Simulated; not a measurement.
**Y on Ti(0001): change of the work function**

Wanted: Δφ(θ) for Y/Ti(0001), starting from the fcc site.

Method: plane-wave DFT, PBE, built-in PAW.

**1. The starting structure**

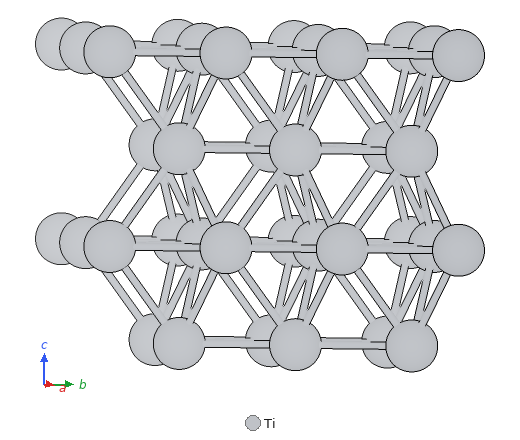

The cell as given, from the side, with the c axis up (titanium light grey). 2×3×1 cells are drawn. Some periodic images of atoms are drawn too.

The cell holds 4 atoms: 4 Ti. Its edges and angles: a = 2.950 Å, b = 2.950 Å, c = 25.027 Å, α = 90.0°, β = 90.0°, γ = 60.0°. Vacuum lies along c.

**2. The clean slab**

The bare slab comes first, as the zero from which every change is counted. The two lowest layers are held at bulk places and the upper ones relax. The dipole correction removes the false field that a one-sided slab makes across the periodic vacuum, so each face gets a flat vacuum level of its own.

Input file input.yaml:

```yaml
crystal:
  lattice:
    - [2.95, 0.0, 0.0]
    - [1.475, 2.5547749412, 0.0]
    - [0.0, 0.0, 25.0269]
  atoms:
    - { symbol: Ti, position: [0.6666666667, 0.6666666667, 0.3596130564] }
    - { symbol: Ti, position: [0.0, 0.0, 0.4532043521] }
    - { symbol: Ti, position: [0.6666666667, 0.6666666667, 0.5467956479] }
    - { symbol: Ti, position: [0.0, 0.0, 0.6403869436] }
kpoints:
  mp_grid: { grid: [12, 12, 1] }
hamiltonian:
  xc: pbe
scf:
  occupations: { method: fermi_dirac, width: 0.1 }
  convergence: { dr2_threshold: 1.0e-08 }
efield:
  axis: 3
  dipole_correction: true
  ramp_position: 0.97
  ramp_width: 0.06
relax:
  f_tol: 0.02
  max_steps: 60
  constraints: [{ sites: [0, 1] }]
output:
  write_potential: true
  write_density: true
  volumetric_format: npy
```

Run with:

```sh
dft run input.yaml --threads 4 --pin off --max-ram 16384MiB --backend cpu --events-out ev --progress --plain --runs-dir out
```

Numbers of over 12 decimals in the logs are rounded to 6 here.

Output:

```text
Engine: dft, aarch64-unknown-linux-gnu
Pseudopotentials: kind: paw
Pseudopotential: Ti, paw, valence charge 12, recommended cutoff 420 eV (normal), Ti.paw
Functional definition: PBE
  parameter kappa = 0.804
  parameter beta = 0.066725
  exchange = pbe_x(kappa = kappa, mu = beta*pi^2/3)
  correlation = pbe_c(beta = beta)
Crystal: 4 atoms, lattice volume = 188.617 Å³
Basis set: ecut = 420 eV, 3611 PW (Γ), exchange–correlation on 40×40×360 points (8 copies of the dense FFT grid, shifted against one another)
Bands: 29, of which v1, the nominal top of the filled ones, is band 24 counted from 1 (23 counted from 0)
Symmetry: 6 space group operations
k-points: 19 of 144 (time reversal used)
Non-local potential: Ti, projectors of the file, l = 0: 3, l = 1: 2, l = 2: 3, l = 3: 1
PAW form: soft (Blöchl's): semilocal exchange-correlation on the pseudo side does not see the compensation charge
PAW one-centre angular grid: Ti, 590 points (default); XC on 64 Gauss nodes
Initial density: superposition of atomic densities (neutral atoms: chi_scale 0, normalization atom), corrected by the library's trained network
Initial wavefunctions: pseudopotential atomic-orbital guess
Functional: x = pbe(κ = 0.804, μ = 0.219515), c = pbe(β = 0.066725)
SCF iter   1: F=—  HF=-9996.827743 eV  |F-HF|=—  |Δ(HF+E_count)|=         —  Δρ=6.22e-3  dr2=3.89e-1  ethr=1.77e-3  p=0.000 e·Å  D=5.72e-14 V/Å  ΔV_dip=-0.00 eV  dr2_dipole=9.47e-6  V_vac-E_F(+/−)=4.09/4.09 eV  ⟨swp⟩=7.0  Hψ=5629  notcnv=0
efield: sawtooth ramp at fractional position 0.9700 (set: `efield.ramp_position`, or a place that a band, a saddle search or an elastic batch's reference lends), width 0.0600; the density the first Hamiltonian is built on has a dipole p = 0.000 e·Å; the dipole correction subtracts the counter field D = 5.72e-14 V/Å, which shifts the + side's vacuum level by -0.00 eV against the − side's; the planar-averaged density in the ramp window peaks in size at 3.0e-5 e/Å³
automatic band count: the SCF goes on with 34 bands, as 29 were too few: the levels above may hold too much charge
preconditioner: auto → LDOS  [metal: Δε(μ)=0.033 eV  Ē_g=2.762 eV  σ=0.100 eV  W_gap=0.08  n_scr=16 (ndim 8)  ℏωp=10.8 eV  f_vac=0.550  D(μ)=8.41/eV (n_scr^D=88)  β→1.0]
SCF iter   2: F=—  HF=-9996.820566 eV  |F-HF|=—  |Δ(HF+E_count)|=   7.18e-3  Δρ=2.07e-3  dr2=1.66e-2  ethr=8.11e-4  p=-0.000 e·Å  D=-3.83e-5 V/Å  ΔV_dip=0.00 eV  dr2_dipole=2.48e-6  V_vac-E_F(+/−)=4.36/4.36 eV  ⟨swp⟩=1.9  Hψ=850  notcnv=0
SCF iter   3: F=—  HF=-9996.820324 eV  |F-HF|=—  |Δ(HF+E_count)|=   2.43e-4  Δρ=7.15e-4  dr2=2.59e-3  ethr=3.45e-5  p=-0.000 e·Å  D=-4.47e-5 V/Å  ΔV_dip=0.00 eV  dr2_dipole=9.85e-8  V_vac-E_F(+/−)=4.36/4.36 eV  ⟨swp⟩=2.1  Hψ=828  notcnv=0
SCF iter   4: F=—  HF=-9996.820197 eV  |F-HF|=—  |Δ(HF+E_count)|=   1.27e-4  Δρ=1.83e-4  dr2=7.43e-5  ethr=5.40e-6  p=-0.000 e·Å  D=-7.22e-6 V/Å  ΔV_dip=0.00 eV  dr2_dipole=6.13e-7  V_vac-E_F(+/−)=4.39/4.39 eV  ⟨swp⟩=2.0  Hψ=788  notcnv=0
SCF iter   5: F=—  HF=-9996.820294 eV  |F-HF|=—  |Δ(HF+E_count)|=   9.74e-5  Δρ=1.05e-4  dr2=4.27e-5  ethr=1.55e-7  p=-0.000 e·Å  D=-6.02e-6 V/Å  ΔV_dip=0.00 eV  dr2_dipole=2.14e-9  V_vac-E_F(+/−)=4.40/4.40 eV  ⟨swp⟩=3.4  Hψ=1271  notcnv=0
SCF iter   6: F=—  HF=-9996.820299 eV  |F-HF|=—  |Δ(HF+E_count)|=   5.17e-6  Δρ=3.45e-5  dr2=6.91e-6  ethr=8.90e-8  p=0.000 e·Å  D=5.34e-6 V/Å  ΔV_dip=-0.00 eV  dr2_dipole=4.49e-12  V_vac-E_F(+/−)=4.41/4.41 eV  ⟨swp⟩=2.2  Hψ=859  notcnv=0
SCF iter   7: F=—  HF=-9996.820326 eV  |F-HF|=—  |Δ(HF+E_count)|=   2.63e-5  Δρ=9.73e-6  dr2=2.31e-7  ethr=1.44e-8  p=0.000 e·Å  D=4.34e-6 V/Å  ΔV_dip=-0.00 eV  dr2_dipole=2.61e-10  V_vac-E_F(+/−)=4.41/4.41 eV  ⟨swp⟩=1.5  Hψ=670  notcnv=0
SCF iter   8: F=—  HF=-9996.820326 eV  |F-HF|=—  |Δ(HF+E_count)|=   3.11e-7  Δρ=4.96e-6  dr2=7.05e-8  ethr=4.82e-10  p=0.000 e·Å  D=3.41e-6 V/Å  ΔV_dip=-0.00 eV  dr2_dipole=1.15e-11  V_vac-E_F(+/−)=4.41/4.41 eV  ⟨swp⟩=3.0  Hψ=1249  notcnv=0
SCF iter   9: F=-9996.820326 eV  HF=-9996.820326 eV  |F-HF|=4.66e-9  |Δ(HF+E_count)|=   1.10e-8  Δρ=1.31e-6  dr2=3.16e-9  ethr=2.08e-11  p=0.000 e·Å  D=1.86e-6 V/Å  ΔV_dip=-0.00 eV  dr2_dipole=2.64e-11  V_vac-E_F(+/−)=4.41/4.41 eV  ⟨swp⟩=7.9  Hψ=4145  notcnv=0
SCF 1 converged in 9 iterations: F = -9996.820326 eV  dr2 = 3.16e-9
  greatest PAW one-centre occupation: 0.999 electrons in one spin orbital (limit 2), on the Ti atom at site 2 (counted from 0), in its partial waves of l = 0
relax step   1: F+E_penalty+E_count = -9996.82032589 eV  Δ(F+E_penalty+E_count) = +0.000e0 eV  max|allowed force component| = 6.136e-1 eV/Å  Δτ_max = 0.0000 Å  (9 SCF iters, accepted)
Bands: 34, of which v1, the nominal top of the filled ones, is band 24 counted from 1 (23 counted from 0)
Initial density: handed on by an earlier stage of this run
Initial wavefunctions: those handed on with the density
SCF iter   1: F=—  HF=-9997.020719 eV  |F-HF|=—  |Δ(HF+E_count)|=         —  Δρ=1.54e-2  dr2=3.23e0  ethr=3.10e-3  p=0.000 e·Å  D=6.90e-7 V/Å  ΔV_dip=-0.00 eV  dr2_dipole=2.03e-1  V_vac-E_F(+/−)=4.45/4.45 eV  ⟨swp⟩=4.8  Hψ=1854  notcnv=0
efield: sawtooth ramp at fractional position 0.9700 (set: `efield.ramp_position`, or a place that a band, a saddle search or an elastic batch's reference lends), width 0.0600; the density the first Hamiltonian is built on has a dipole p = 0.000 e·Å; the dipole correction subtracts the counter field D = 6.90e-7 V/Å, which shifts the + side's vacuum level by -0.00 eV against the − side's; the planar-averaged density in the ramp window peaks in size at 8.7e-6 e/Å³
preconditioner: auto → LDOS  [metal: Δε(μ)=0.006 eV  Ē_g=2.864 eV  σ=0.100 eV  W_gap=0.02  n_scr=16 (ndim 8)  ℏωp=10.8 eV  f_vac=0.560  D(μ)=7.32/eV (n_scr^D=62)  β→1.0]
SCF iter   2: F=—  HF=-9996.896701 eV  |F-HF|=—  |Δ(HF+E_count)|=   1.24e-1  Δρ=7.26e-3  dr2=5.18e-1  ethr=3.10e-3  p=0.018 e·Å  D=1.74e-2 V/Å  ΔV_dip=-0.44 eV  dr2_dipole=8.81e-2  V_vac-E_F(+/−)=4.00/4.43 eV  ⟨swp⟩=2.1  Hψ=1128  notcnv=0
SCF iter   3: F=—  HF=-9996.864918 eV  |F-HF|=—  |Δ(HF+E_count)|=   3.18e-2  Δρ=2.42e-3  dr2=6.44e-2  ethr=1.08e-3  p=0.007 e·Å  D=6.93e-3 V/Å  ΔV_dip=-0.17 eV  dr2_dipole=1.04e-2  V_vac-E_F(+/−)=4.26/4.43 eV  ⟨swp⟩=2.1  Hψ=988  notcnv=0
SCF iter   4: F=—  HF=-9996.859779 eV  |F-HF|=—  |Δ(HF+E_count)|=   5.14e-3  Δρ=9.85e-4  dr2=8.07e-3  ethr=1.34e-4  p=0.007 e·Å  D=6.69e-3 V/Å  ΔV_dip=-0.17 eV  dr2_dipole=2.47e-3  V_vac-E_F(+/−)=4.26/4.43 eV  ⟨swp⟩=2.1  Hψ=974  notcnv=0
SCF iter   5: F=—  HF=-9996.859571 eV  |F-HF|=—  |Δ(HF+E_count)|=   2.08e-4  Δρ=1.72e-4  dr2=9.56e-5  ethr=1.68e-5  p=0.006 e·Å  D=5.68e-3 V/Å  ΔV_dip=-0.14 eV  dr2_dipole=1.68e-5  V_vac-E_F(+/−)=4.29/4.43 eV  ⟨swp⟩=1.9  Hψ=759  notcnv=0
SCF iter   6: F=—  HF=-9996.859598 eV  |F-HF|=—  |Δ(HF+E_count)|=   2.75e-5  Δρ=9.00e-5  dr2=6.59e-5  ethr=1.99e-7  p=0.005 e·Å  D=5.13e-3 V/Å  ΔV_dip=-0.13 eV  dr2_dipole=5.10e-6  V_vac-E_F(+/−)=4.30/4.43 eV  ⟨swp⟩=2.3  Hψ=888  notcnv=0
SCF iter   7: F=—  HF=-9996.859606 eV  |F-HF|=—  |Δ(HF+E_count)|=   8.13e-6  Δρ=5.04e-5  dr2=8.15e-6  ethr=1.37e-7  p=0.005 e·Å  D=4.68e-3 V/Å  ΔV_dip=-0.12 eV  dr2_dipole=1.85e-6  V_vac-E_F(+/−)=4.31/4.43 eV  ⟨swp⟩=1.7  Hψ=678  notcnv=0
SCF iter   8: F=—  HF=-9996.859637 eV  |F-HF|=—  |Δ(HF+E_count)|=   3.11e-5  Δρ=1.65e-5  dr2=1.25e-6  ethr=1.70e-8  p=0.005 e·Å  D=4.37e-3 V/Å  ΔV_dip=-0.11 eV  dr2_dipole=3.61e-8  V_vac-E_F(+/−)=4.32/4.43 eV  ⟨swp⟩=2.5  Hψ=1020  notcnv=0
SCF iter   9: F=—  HF=-9996.859637 eV  |F-HF|=—  |Δ(HF+E_count)|=   1.30e-7  Δρ=6.35e-6  dr2=1.45e-7  ethr=2.60e-9  p=0.004 e·Å  D=4.27e-3 V/Å  ΔV_dip=-0.11 eV  dr2_dipole=6.59e-9  V_vac-E_F(+/−)=4.32/4.43 eV  ⟨swp⟩=2.1  Hψ=814  notcnv=0
SCF iter  10: F=—  HF=-9996.859637 eV  |F-HF|=—  |Δ(HF+E_count)|=   2.23e-8  Δρ=1.77e-6  dr2=1.75e-8  ethr=3.01e-10  p=0.004 e·Å  D=4.25e-3 V/Å  ΔV_dip=-0.11 eV  dr2_dipole=1.63e-9  V_vac-E_F(+/−)=4.32/4.43 eV  ⟨swp⟩=2.6  Hψ=940  notcnv=0
SCF iter  11: F=-9996.859637 eV  HF=-9996.859637 eV  |F-HF|=8.57e-10  |Δ(HF+E_count)|=   7.38e-9  Δρ=6.03e-7  dr2=2.44e-9  ethr=2.08e-11  p=0.004 e·Å  D=4.24e-3 V/Å  ΔV_dip=-0.11 eV  dr2_dipole=4.98e-10  V_vac-E_F(+/−)=4.32/4.43 eV  ⟨swp⟩=9.3  Hψ=3722  notcnv=0
SCF 2 converged in 11 iterations: F = -9996.859637 eV  dr2 = 2.44e-9
  greatest PAW one-centre occupation: 0.999 electrons in one spin orbital (limit 2), on the Ti atom at site 1 (counted from 0), in its partial waves of l = 0
relax step   2: F+E_penalty+E_count = -9996.85963747 eV  Δ(F+E_penalty+E_count) = -3.931e-2 eV  max|allowed force component| = 4.318e-1 eV/Å  Δτ_max = 0.1956 Å  (11 SCF iters, accepted)
iter 1 solved again at ethr=1.59e-3 eV; its pass at ethr=3.10e-3 eV (dr2=7.66e-1 eV) is discarded
SCF iter   1: F=—  HF=-9996.908496 eV  |F-HF|=—  |Δ(HF+E_count)|=         —  Δρ=7.69e-3  dr2=8.62e-1  ethr=1.59e-3  p=0.004 e·Å  D=4.24e-3 V/Å  ΔV_dip=-0.11 eV  dr2_dipole=4.10e-2  V_vac-E_F(+/−)=4.31/4.42 eV  ⟨swp⟩=1.0  Hψ=2302  notcnv=0
efield: sawtooth ramp at fractional position 0.9700 (set: `efield.ramp_position`, or a place that a band, a saddle search or an elastic batch's reference lends), width 0.0600; the density the first Hamiltonian is built on has a dipole p = 0.004 e·Å; the dipole correction subtracts the counter field D = 4.24e-3 V/Å, which shifts the + side's vacuum level by -0.11 eV against the − side's; the planar-averaged density in the ramp window peaks in size at 7.3e-6 e/Å³
preconditioner: auto → LDOS  [metal: Δε(μ)=0.012 eV  Ē_g=2.791 eV  σ=0.100 eV  W_gap=0.03  n_scr=16 (ndim 8)  ℏωp=10.8 eV  f_vac=0.555  D(μ)=7.84/eV (n_scr^D=74)  β→1.0]
SCF iter   2: F=—  HF=-9996.881424 eV  |F-HF|=—  |Δ(HF+E_count)|=   2.71e-2  Δρ=3.90e-3  dr2=1.36e-1  ethr=1.59e-3  p=-0.001 e·Å  D=-1.03e-3 V/Å  ΔV_dip=0.03 eV  dr2_dipole=2.98e-5  V_vac-E_F(+/−)=4.46/4.44 eV  ⟨swp⟩=2.1  Hψ=803  notcnv=0
SCF iter   3: F=—  HF=-9996.876836 eV  |F-HF|=—  |Δ(HF+E_count)|=   4.59e-3  Δρ=1.02e-3  dr2=7.96e-3  ethr=2.84e-4  p=0.001 e·Å  D=1.33e-3 V/Å  ΔV_dip=-0.03 eV  dr2_dipole=4.47e-4  V_vac-E_F(+/−)=4.39/4.43 eV  ⟨swp⟩=2.0  Hψ=893  notcnv=0
SCF iter   4: F=—  HF=-9996.876294 eV  |F-HF|=—  |Δ(HF+E_count)|=   5.42e-4  Δρ=2.15e-4  dr2=1.88e-4  ethr=1.66e-5  p=0.001 e·Å  D=1.32e-3 V/Å  ΔV_dip=-0.03 eV  dr2_dipole=4.33e-5  V_vac-E_F(+/−)=4.39/4.43 eV  ⟨swp⟩=2.0  Hψ=779  notcnv=0
SCF iter   5: F=—  HF=-9996.876314 eV  |F-HF|=—  |Δ(HF+E_count)|=   2.03e-5  Δρ=8.59e-5  dr2=4.19e-5  ethr=3.92e-7  p=0.002 e·Å  D=1.54e-3 V/Å  ΔV_dip=-0.04 eV  dr2_dipole=6.00e-6  V_vac-E_F(+/−)=4.39/4.42 eV  ⟨swp⟩=2.3  Hψ=962  notcnv=0
SCF iter   6: F=—  HF=-9996.876353 eV  |F-HF|=—  |Δ(HF+E_count)|=   3.85e-5  Δρ=3.19e-5  dr2=6.27e-6  ethr=8.73e-8  p=0.002 e·Å  D=1.75e-3 V/Å  ΔV_dip=-0.04 eV  dr2_dipole=2.46e-7  V_vac-E_F(+/−)=4.38/4.42 eV  ⟨swp⟩=2.0  Hψ=789  notcnv=0
SCF iter   7: F=—  HF=-9996.876383 eV  |F-HF|=—  |Δ(HF+E_count)|=   3.04e-5  Δρ=1.32e-5  dr2=9.85e-7  ethr=1.31e-8  p=0.002 e·Å  D=1.88e-3 V/Å  ΔV_dip=-0.05 eV  dr2_dipole=1.33e-7  V_vac-E_F(+/−)=4.38/4.42 eV  ⟨swp⟩=2.1  Hψ=797  notcnv=0
SCF iter   8: F=—  HF=-9996.876384 eV  |F-HF|=—  |Δ(HF+E_count)|=   1.86e-7  Δρ=5.15e-6  dr2=2.26e-7  ethr=2.05e-9  p=0.002 e·Å  D=1.96e-3 V/Å  ΔV_dip=-0.05 eV  dr2_dipole=1.79e-8  V_vac-E_F(+/−)=4.37/4.42 eV  ⟨swp⟩=2.1  Hψ=829  notcnv=0
SCF iter   9: F=-9996.876384 eV  HF=-9996.876384 eV  |F-HF|=5.95e-9  |Δ(HF+E_count)|=   1.34e-8  Δρ=1.63e-6  dr2=7.68e-9  ethr=2.08e-11  p=0.002 e·Å  D=1.99e-3 V/Å  ΔV_dip=-0.05 eV  dr2_dipole=3.83e-10  V_vac-E_F(+/−)=4.37/4.42 eV  ⟨swp⟩=8.6  Hψ=4536  notcnv=0
SCF 3 converged in 9 iterations: F = -9996.876384 eV  dr2 = 7.68e-9
relax step   3: F+E_penalty+E_count = -9996.87638356 eV  Δ(F+E_penalty+E_count) = -1.675e-2 eV  max|allowed force component| = 1.190e-2 eV/Å  Δτ_max = 0.0899 Å  (9 SCF iters, accepted)
NSCF: frozen V_eff on 19 k-points
the band table was solved once a step of the walk had ended and its energy, with any forces and stress, was formed, with the checks that follow a solve (2893 applications of the Hamiltonian). They found nothing against the state; the energy, forces and stress were not computed again (output.eigenvalues in the input reference)
WARN: The input density's exchange-correlation potential varies sharply where the density is thin. Do not read a vacuum level from v_tot or v_xc, or from such a field of the output density. On a cell that repeats whose density bears no net charge and no dipole along the vacuum's axis use v_es (v_loc + v_h of the components); under efield.dipole_correction with no amplitude use v_es + v_field, which holds any external [...]
SCF converged after 9 iterations
Free energy (F): -9996.876384 eV
Harris-Foulkes:  -9996.876384 eV  (|F-HF|=5.95e-9)
Internal energy: -9996.623465 eV  (E = F + TS)
E sigma→0 (E₀):  -9996.749924 eV
Entropy (-TS):   -0.252919 eV (-63.230 meV/atom)
Fermi energy:    2.290332 eV
Dipole field:    D = 0.002018 V/Å  (p = 0.002104 e·Å, saw-weighted, corrected)
Work function:   Φ+ = 4.3729 eV   Φ− = 4.4234 eV
Levels:          The Fermi level and band energies are counted from a zero that moves with the ramp; work functions are not
--- Per-component energies (eV) ---
  E_band       = -1160.708086
  E_kinetic    = 1085.706683
  E_local      = -50168.131695  (includes V_loc(G=0)·N_el)
  E_nonlocal   = 34.277157
  E_hartree    = 24527.751569
  E_xc         = -386.964372
  E_vxc        = -483.802244  (∫ρ·V_xc dr)
  E_paw        = -4190.770097  (= ΣΔE_a)
  E_vpaw       = -684.249600  (= ΣTr[D̂ρ^β])
  E_aug_tail   = 0.000492  (compensation charges beyond the density's cutoff)
  E_efield     = 0.000002  (sawtooth field / dipole correction)
  E_vefield    = 0.000915  (∫n·V_field dr)
  E_ewald      = 19101.506797
  E_smearing   = -0.252919  (= −TS)
  E_closure    = -0.000000  (closes the sum)
  Σ components = -9996.876384   (vs F -9996.876384, Δ=0.00e0)
--- Forces (eV/Å), atoms counted from 1 ---
  atom   1  Ti     0.00000000     0.00000000     0.60717096
  atom   2  Ti     0.00000000    -0.00000000    -0.58698495
  atom   3  Ti     0.00000000     0.00000000    -0.00824482
  atom   4  Ti    -0.00000000    -0.00000000    -0.01190260
  max |Σ_I F_I| component: 3.86e-5 eV/Å
--- Band table (eV; the first three rows and the last of 19) ---
  k-point 0: bands = [... 20 lower, 2.0512, 2.2819, 2.7160, 2.7943, 2.9364, 2.9364, 3.0094, 3.0094, ... 6 higher]
  k-point 1: bands = [... 20 lower, 1.9894, 2.2496, 2.5399, 2.6448, 2.8456, 2.9373, 3.0405, 3.0898, ... 6 higher]
  k-point 2: bands = [... 20 lower, 1.7486, 2.0197, 2.1514, 2.4575, 2.5617, 2.7274, 3.0024, 3.2370, ... 6 higher]
  k-point 18: bands = [... 20 lower, 1.1279, 1.5089, 1.5929, 2.2386, 2.2466, 2.3803, 2.4174, 2.5706, ... 6 higher]
--- Relaxed structure (3 steps of the walk, 3 accepted, 0 SCFs on fresh bases) ---
  F+E_penalty+E_count = -9996.87638356 eV   max|allowed force component| = 1.190e-2 eV/Å
  atoms:
    - { symbol: Ti, position: [0.666667, 0.666667, 0.3596130564] }
    - { symbol: Ti, position: [0.0, 0.0, 0.4532043521] }
    - { symbol: Ti, position: [0.666667, 0.666667, 0.549513] }
    - { symbol: Ti, position: [0, 0, 0.636167] }
```

Run time: 10 s. Hardware: 4 threads of Arm Neoverse V1, shared host; peak memory 0.51 GiB.

The steps of the relaxation:

| step | energy less that of the first step (eV) | largest force component (eV/Å) |
| --- | --- | --- |
| 1 | 0.0000 | 0.6136 |
| 2 | -0.0393 | 0.4318 |
| 3 | -0.0561 | 0.0119 |

Forces are held to the 6 operations that the run works with; a distortion that breaks them can't arise in this run.

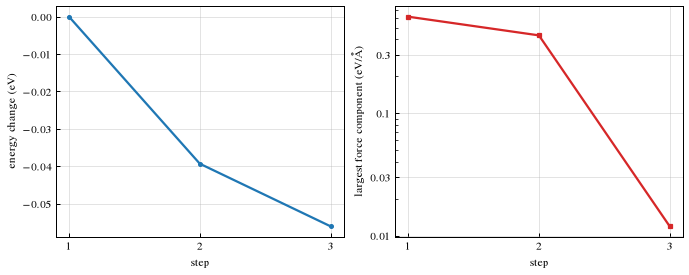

Energy and largest force along the relaxation.

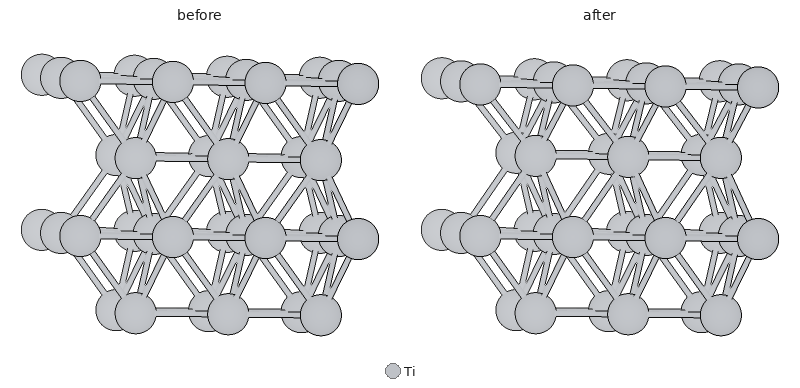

The structure before and after the relaxation, drawn at the same scale.

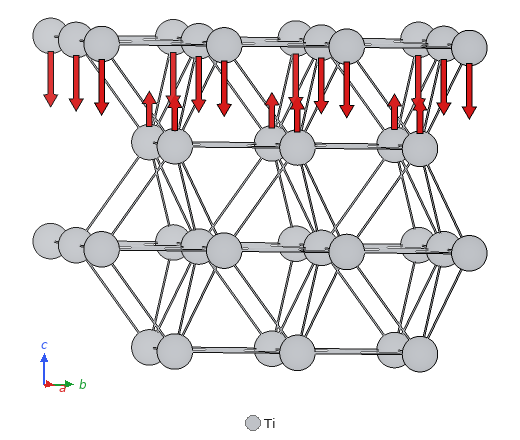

Displacements in the relaxation, exaggerated; the longest in the cell stands for 0.11 Å. 2×3×1 cells are drawn. Some periodic images of atoms are drawn too.

The atoms that moved most (Å):

| atom | dx | dy | dz | length |
| --- | --- | --- | --- | --- |
| Ti4 | 0.000 | 0.000 | -0.106 | 0.106 |
| Ti3 | 0.000 | 0.000 | 0.068 | 0.068 |

Final coordinates:

```xyz
4
Lattice="2.9500 0.0000 0.0000 1.4750 2.5548 0.0000 0.0000 0.0000 25.0269" Properties=species:S:1:pos:R:3
Ti    2.9500    1.7032    9.0000
Ti    0.0000    0.0000   11.3423
Ti    2.9500    1.7032   13.7526
Ti    0.0000    0.0000   15.9213
```

Numbers from this step:

- energy at zero smearing: -9996.7499 eV
- work function, upper face: 4.373 eV
- work function, lower face: 4.423 eV
- dipole along the normal: 0.002104 e·Å
- step between the vacuum levels: -0.05051 eV

Running mean over 2.342 Å of the planar mean; the ramp of the sawtooth is left out. Electron's electrostatic potential energy less the Fermi level against z:

| z (Å) | electron's electrostatic potential energy less the Fermi level (eV) |
| --- | --- |
| 4 | 4.42 |
| 6 | 4.24 |
| 8 | -3.13 |
| 10 | -6.59 |
| 12 | -6.38 |
| 14 | -6.94 |
| 16 | -6.81 |
| 18 | 3.07 |
| 20 | 4.36 |

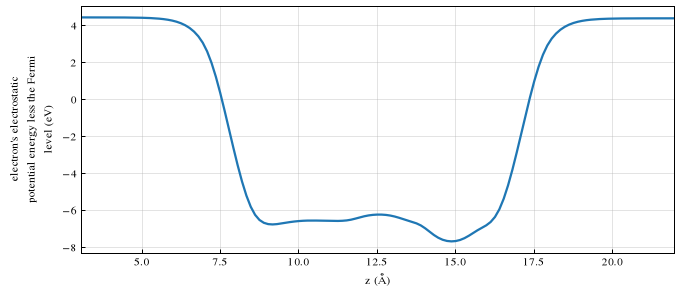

Electron's electrostatic potential energy less the Fermi level against z.

The relaxation took 3 steps and lowered the energy by 0.056 eV; the largest force on the free atoms ends at 0.012 eV/Å.

The work function of the upper face is 4.37 eV.

(Part 1 of 3 ends here.)

[Logs are printed without paths, hosts, clocks, repeated set-up lines and the standing remarks that a program may print on its own settings, such as how far it seeks lower states.]

[Hosts, paths, dates, database ids (printed as entryN), source tags and the programs' standing remarks are cut or masked in the printed files.]

[Maps of the electrostatic potential energy from the program leave out the sawtooth potential of an applied field or a dipole correction, so their vacuum need not be flat; planar profiles and work functions include it.]
